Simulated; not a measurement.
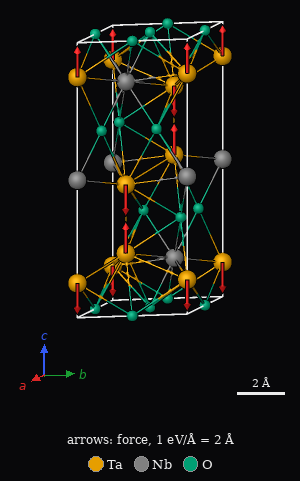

Starting geometry of crystalline Ta2NbO3 (a generated structure, set up in R-3m) (coarse preliminary run) with the computed forces as red arrows. A ball-and-stick model of the conventional cell (3 times the calculation's cell), seen slightly off an axis. Lengths and directions refer to the drawn axes.

These are results of DFT PBE, scalar-relativistic, plane waves, PAW, not measurements. Set-up: plane-wave cutoff 420 eV; k-point mesh 6 × 6 × 6; occupations gaussian; smearing width 0.1 eV; no spin polarisation; cell and atoms relaxed; force threshold 0.04 eV/Å; at most 70 steps.

Is this structure relaxed? If not, where do the atoms go?

Answer. It isn't relaxed: the largest force vector, on Ta atoms, is 0.70 eV/Å. Measured relative to the changing cell, the final displacements run against the starting forces (cosine between the two patterns −1.00). The largest moves relative to the cell, 1.17 Å, are those of Ta atoms. O and Nb stay in place. The drawn cell changes as follows: a = b 4.802 → 5.108 Å (+6.4 %), c 11.941 → 11.903 Å (−0.3 %); the volume changes by +12.8 %. Some distances before and after: Ta–Ta 2.988 → 5.325 Å, Nb–Ta 4.476 → 3.289 Å, O–Ta 2.847 → 1.969 Å, O–Ta 2.828 → 3.689 Å. Near contacts open: Ta–Ta (2.99 → 5.32 Å). Bond angles that change, for instance: Ta–O–Nb 64.0° → 85.1°, Ta–O–Nb 116.0° → 94.9°. The space group stays R-3m (No. 166). The energy falls by 7.036 eV per cell of the calculation in 16 accepted moves (18 points after the start). Largest force component: 0.7 eV/Å at the start, 0.015 eV/Å at the end. Pressure: −13.81 GPa at the start and −0.03 GPa at the end. At 2 points the geometry stayed and the basis and grid were re-selected for the new cell (energy shift of 61.4 meV per cell of the calculation at most each time). The run took 55 s on 1 thread of Intel(R) Xeon(R) 6975P-C (Granite Rapids), with other jobs on the host, peak memory 0.45 GiB.
